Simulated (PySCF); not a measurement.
Molecule: C₃H₇NS₂Si, SMILES C=N[SiH]1SCCS1.

Vertical TDDFT excitations, CAM-B3LYP/def2-SVPD (IEF-PCM chloroform) in PySCF 2.14.0, at a PBE0-D3(BJ)/def2-SVP geometry (no frequency check).

Predict the low-lying singlet excitations and the spectrum.

The lowest singlet lies at 4.16 eV (298 nm, f = 0.000); the brightest of the first 6 is S4 at 5.80 eV (214 nm), f = 0.050, mainly HOMO → LUMO (72 %). No singlet lies below 3.1 eV (beyond 400 nm), so at this level no vertical transition falls in the visible.


```tsv
state	E (eV)	λ (nm)	f	main character
S1	4.16	298	0.000	HOMO−2 → LUMO (51 %)
S2	5.42	229	0.008	HOMO → LUMO+1 (66 %)
S3	5.66	219	0.002	HOMO−1 → LUMO+1 (44 %)
S4	5.80	214	0.050	HOMO → LUMO (72 %)
S5	6.02	206	0.017	HOMO−1 → LUMO (36 %)
S6	6.60	188	0.044	HOMO → LUMO+2 (35 %)
```

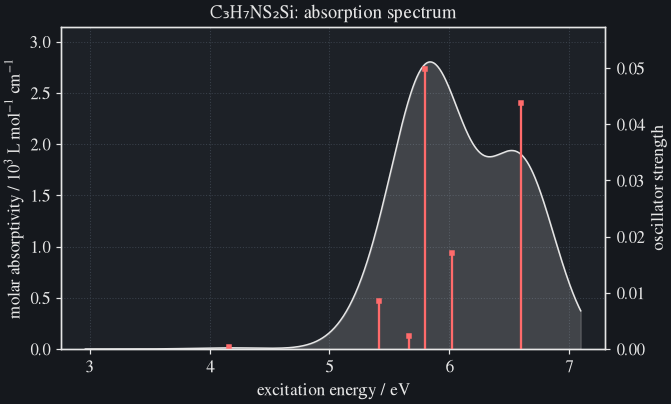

The lowest 6 singlet states are shown; each is broadened by a Gaussian of 1/e half-width 0.40 eV. Sticks give oscillator strengths (right axis).

Known limits of this run: one conformer of a flexible molecule; core orbitals are frozen in the response.

The TDDFT CAM-B3LYP/def2-SVPD run behind this (14 atoms in its input) took 72 s of wall time on one thread of Intel Xeon at 2.5 GHz, with a peak memory of 1.1 GiB. The host was shared, so the time is rough.
